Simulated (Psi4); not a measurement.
**CH4N (methyl amino radical): UDSD-PBEP86/def2-TZVP (density fitting for correlation)**

What is the energy change on altering one bond length of CH4N (methyl amino radical) at UDSD-PBEP86/def2-TZVP (density fitting for correlation)? 

Program for the calculation: Psi4 1.11.

1 further run of the same task is left out (set aside as unsound or not needed).

**1. The molecule**

CH4N has 6 atoms, charge 0, and is taken as a doublet. SMILES: `C[NH]`. The coordinates come from a PBE0-D4/def2-TZVP relaxation.

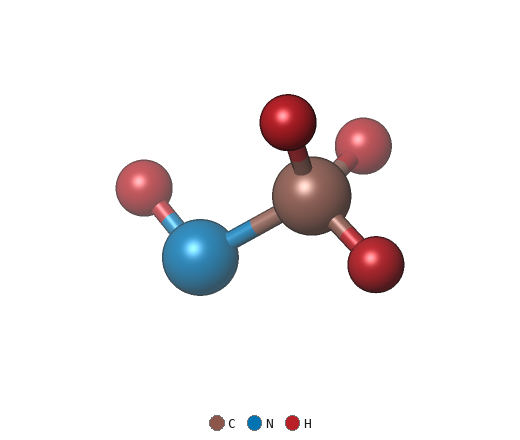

The structure, seen from a chosen angle (carbon brown, nitrogen blue, hydrogen red).

**2. A single-point energy at UDSD-PBEP86/def2-TZVP (density fitting for correlation)**

Input file job.in:

```
memory 1600 mb

molecule m {
  0 2
  C     -0.068100    -0.273300    -0.237300
  N     -0.284200     0.423100     0.992400
  H     -0.267300     0.373500    -1.106000
  H     -0.712900    -1.151300    -0.303700
  H      0.978900    -0.597100    -0.342200
  H      0.353600     1.225100     0.996700
  units angstrom
  symmetry c1
  no_reorient
  no_com
}

set {
  reference            uks
  puream               true
  e_convergence        1e-09
  d_convergence        1e-08
  scf_type             pk
  dft_radial_points    99
  dft_spherical_points 590
  num_frozen_docc      2
  maxiter              200
}

e, wfn = energy('dsd-pbep86/def2-TZVP', return_wfn=True)
```

On the command line:

```sh
$ psi4 -n 1 job.in job.out
```

job.out (excerpt; [...] marks lines left out):

```text
[...]
  Running in c1 symmetry.
[...]
  Nuclear repulsion =   36.269361583998482
[...]
  Multiplicity = 2
[...]
  Nalpha       = 9
  Nbeta        = 8
[...]
    Number of basis functions: 86
[...]
   @UKS iter   1:   -94.75608353244981   -5.88231e-01   4.91786e-03 DIIS/ADIIS
[...]
   @UKS iter  15:   -94.86556854963723   -5.76961e-12   5.83413e-09 DIIS
[...]
   @S^2 Observed:                7.582098627E-01
[...]
    Orbital Energies [Eh]
    ---------------------
    Alpha Occupied:
       1A    -15.145273     2A    -10.877046     3A     -1.097089
       4A     -0.815616     5A     -0.592475     6A     -0.565081
       7A     -0.514435     8A     -0.401216     9A     -0.390244
    Alpha Virtual:
      10A      0.103034    11A      0.140214    12A      0.185074
      13A      0.191244    14A      0.217881    15A      0.290897
      16A      0.296009    17A      0.394832    18A      0.430544
      19A      0.460905    20A      0.483578    21A      0.509436
      22A      0.565263    23A      0.583163    24A      0.603978
      25A      0.638520    26A      0.684853    27A      0.783370
[...]
  @UKS Final Energy:   -94.86556854963723
   => Energetics <=
    Nuclear Repulsion Energy =             36.2693615839984815
    One-Electron Energy =                -199.2721179996035232
    Two-Electron Energy =                  72.0688390093114606
    DFT Exchange-Correlation Energy =      -3.9316511433436534
    Empirical Dispersion Energy =           0.0000000000000000
    VV10 Nonlocal Energy =                  0.0000000000000000
    Total Energy =                        -94.8655685496372314
[...]
 Multipole Moments:
 ------------------------------------------------------------------------------------
     Multipole            Electronic (a.u.)      Nuclear  (a.u.)        Total (a.u.)
 ------------------------------------------------------------------------------------
 L = 1.  Multiply by 2.5417464519 to convert [e a0] to [Debye]
 Dipole X            :          4.3531154           -3.8658127            0.4873027
 Dipole Y            :         -2.0675035            2.2149480            0.1474445
 Dipole Z            :         -9.6001917            9.0098362           -0.5903554
 Magnitude           :                                                    0.7795661
[...]
```

Wall time 20 s (1 thread of Intel Xeon 6975P-C (Granite Rapids), shared host); peak memory 0.73 GiB.

**3. The distorted shape at the same level**

Input file ch4n.dat:

```
memory 1600 MB

molecule {
  0 2
  C      0.091263    -0.790750     0.457673
  N     -0.124837    -0.094350     1.687373
  H     -0.267300     0.373500    -1.106000
  H     -0.553537    -1.668750     0.391273
  H      1.138263    -1.114550     0.352773
  H      0.512963     0.707650     1.691673
  units angstrom
  symmetry c1
  no_reorient
  no_com
}

set reference uks
set puream true
set e_convergence 1e-09
set d_convergence 1e-08
set scf_type pk
set dft_radial_points 99
set dft_spherical_points 590
set num_frozen_docc 2
set maxiter 200

energy('dsd-pbep86/def2-TZVP')
```

On the command line:

```sh
$ psi4 -n 1 ch4n.dat ch4n.out
```

ch4n.out (excerpt; [...] marks lines left out):

```text
[...]
  Running in c1 symmetry.
[...]
  Nuclear repulsion =   34.304649237027739
[...]
  Multiplicity = 2
[...]
  Nalpha       = 9
  Nbeta        = 8
[...]
    Number of basis functions: 86
[...]
   @UKS iter   1:   -94.50907515343494   -6.26971e-01   6.33385e-03 DIIS/ADIIS
[...]
   @UKS iter  18:   -94.75898543898855   -3.78009e-12   5.19462e-09 DIIS
[...]
   @S^2 Observed:                1.120878977E+00
[...]
    Orbital Energies [Eh]
    ---------------------
    Alpha Occupied:
       1A    -15.164333     2A    -10.916720     3A     -1.095150
       4A     -0.783331     5A     -0.593379     6A     -0.527504
       7A     -0.485369     8A     -0.408467     9A     -0.393534
    Alpha Virtual:
      10A      0.054225    11A      0.115136    12A      0.148076
      13A      0.188077    14A      0.217255    15A      0.290483
      16A      0.315994    17A      0.344707    18A      0.386352
      19A      0.431556    20A      0.470479    21A      0.479905
      22A      0.513573    23A      0.576189    24A      0.588789
      25A      0.608095    26A      0.672975    27A      0.799534
[...]
  @UKS Final Energy:   -94.75898543898855
   => Energetics <=
    Nuclear Repulsion Energy =             34.3046492370277392
    One-Electron Energy =                -195.1550888385074813
    Two-Electron Energy =                  69.9793037788769254
    DFT Exchange-Correlation Energy =      -3.8878496163857390
    Empirical Dispersion Energy =           0.0000000000000000
    VV10 Nonlocal Energy =                  0.0000000000000000
    Total Energy =                        -94.7589854389885460
[...]
 Multipole Moments:
 ------------------------------------------------------------------------------------
     Multipole            Electronic (a.u.)      Nuclear  (a.u.)        Total (a.u.)
 ------------------------------------------------------------------------------------
 L = 1.  Multiply by 2.5417464519 to convert [e a0] to [Debye]
 Dipole X            :         -0.3748193            0.9526261            0.5778068
 Dipole Y            :         13.3743806          -13.4304725           -0.0560919
 Dipole Z            :        -30.3230246           30.0227744           -0.3002502
 Magnitude           :                                                    0.6535726
[...]
```

It took 23 s on 1 thread of Intel Xeon 6975P-C (Granite Rapids), shared host; peak memory 0.72 GiB.

**4. Results**

At UDSD-PBEP86/def2-TZVP (density fitting for correlation), 2 core orbitals frozen:

| quantity | value |
| --- | --- |
| first shape: total energy | -95.04768 Eh |
| first shape: HOMO energy (SCF part's orbitals) (highest over α and β) | -10.13 eV |
| first shape: LUMO energy (SCF part's orbitals) (lowest over α and β) | 1.27 eV |
| first shape: ⟨S²⟩ | 0.758 |
| distorted shape: total energy | -94.93790 Eh |
| distorted shape: HOMO energy (SCF part's orbitals) (highest over α and β) | -9.86 eV |
| distorted shape: LUMO energy (SCF part's orbitals) (lowest over α and β) | 0.17 eV |
| distorted shape: ⟨S²⟩ | 1.121 |
| energy change with the C1–H3 bond stretched from 1.101 to 1.982 Å | 2.987 eV |

**Reading.** With the C1–H3 bond stretched from 1.101 to 1.982 Å the energy rises by 2.99 eV (69 kcal/mol). The first shape isn't relaxed at this level, so the change isn't measured from a minimum. ⟨S²⟩ (distorted shape) is 1.12 where a pure doublet has 0.75: the reference is spin-contaminated.
